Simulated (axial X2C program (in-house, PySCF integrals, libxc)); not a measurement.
## Run report: McH, relativistic diatomic calculation

McH, single determinant with Ω = 0. Computed at this level: HF, two-component X2C with atomic mean-field Coulomb and Gaunt terms, Mc dyall-cv3z, H dyall-v3z (cores contracted) (axial X2C program (in-house, PySCF integrals, libxc)).

### Input file
```
{"zs": [115, 1], "q": 0, "bas": ["dyall-cv3z", "dyall-v3z"], "levels": ["PBE0", "HF", "r2SCAN"], "cc": true, "r0": 1.94, "thr": -1.0, "nmax": 90, "npts": 10, "nst": 2, "ntry": 6}
```

The line is the task of a batch: nuclear charges, charge, bases, the levels to run, a first guess of the distance and further settings. This report covers HF with spin-orbit coupling. The log is that of the reference distance 2.074 Å.

Hardware: 1 thread of Arm Neoverse N1, 16 GiB of memory available, shared host.

The run was one of a batch that the task file lists, launched with:
```bash
python <driver script> task.json out
```

### The program's output
```
two-component X2C + atomic mean field  HF
basis functions 199  fitting functions 1002  grid points 5069
iter        total energy     max residual
   1     -50853.217057264     4.20e+00
   2     -50853.265302280     2.26e-02
   3     -50853.265712643     2.71e-03
   4     -50853.265769054     2.02e-03
   5     -50853.265792898     2.07e-04
   6     -50853.265796210     7.77e-05
   7     -50853.265796887     2.93e-05
   8     -50853.265796960     1.17e-05
   9     -50853.265796970     3.53e-06
  10     -50853.265796970     6.91e-07
converged
one-electron -68108.76089426  Coulomb 18042.31720245  exact exchange -747.38595771  xc functional 0.00000000  nuclear repulsion 29.34203436  atomic mean-field constant -68.77818181
correlated 6  virtual 180  natural virtual 82  E(MP2) -0.068246434  MP2 remainder -0.002518717
iter   CCSD correlation   residual
   1     -0.076491947   9.02e-02
   2     -0.081119852   3.90e-02
   3     -0.081412993   1.15e-02
   4     -0.081489491   4.31e-03
   5     -0.081496386   9.78e-04
   6     -0.081494674   2.09e-04
   7     -0.081496319   6.73e-05
   8     -0.081496171   1.75e-05
   9     -0.081496166   5.37e-06
(T) -0.0014955218233909994  T1 0.0205  D1 0.0344  max T2 0.114
```

### The points of the curve

```csv
R (Å),E (hartree),"dipole (D; origin at the first atom, positive when the second is positive)",highest filled (eV),lowest empty (eV)
1.728,−50853.245355,−2.25,−7.54,0.78
1.804,−50853.254020,−2.68,−7.59,0.76
1.887,−50853.260211,−3.14,−7.62,0.74
1.950,−50853.263166,−3.49,−7.62,0.71
2.012,−50853.264956,−3.83,−7.61,0.69
2.074,−50853.265797,−4.17,−7.59,0.66
2.147,−50853.265803,−4.57,−7.54,0.62
2.219,−50853.264966,−4.95,−7.48,0.57
2.312,−50853.262930,−5.45,−7.39,0.52
2.427,−50853.259358,−6.04,−7.25,0.44
2.592,−50853.252779,−6.88,−7.03,0.32
```

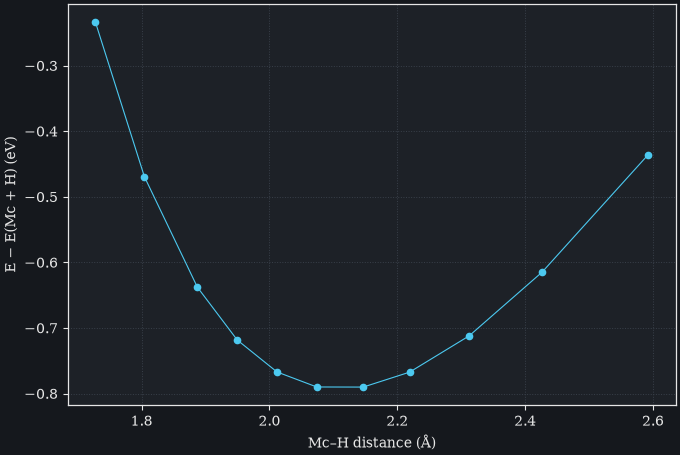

Fig. 1: Energy at 11 bond lengths, for one set of occupations held fixed; the line joins the points. A polynomial of degree 6 through 9 points gives rₑ = 2.110 Å, ωₑ = 1148 cm⁻¹, ωₑxₑ = 15 cm⁻¹ and Bₑ = 3.770 cm⁻¹. The minimum lies 0.79 eV below Mc + H, each computed as one determinant at the same level.

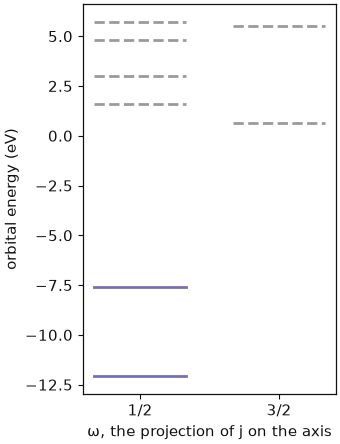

Fig. 2: Orbital energies near the frontier at 2.07 Å, filled (solid) and empty (dashed); the Kramers partners at −ω are degenerate and not drawn. The highest filled spinor (1/2; 47 % H s, 46 % Mc p) lies at −7.59 eV, the lowest empty one (3/2; 99 % Mc p) at 0.66 eV.

### Summary

| quantity | value |
| --- | --- |
| outcome | converged |
| bond length rₑ | 2.110 Å |
| ωₑ | 1148 cm⁻¹ |
| energy at the minimum | −50853.26592 hartree |
| depth below the fragments | 0.79 eV |
| wall time | 6.5 s |
| peak memory | 0.44 GiB |

### Remarks

Hartree–Fock lacks correlation, so it usually binds too weakly.
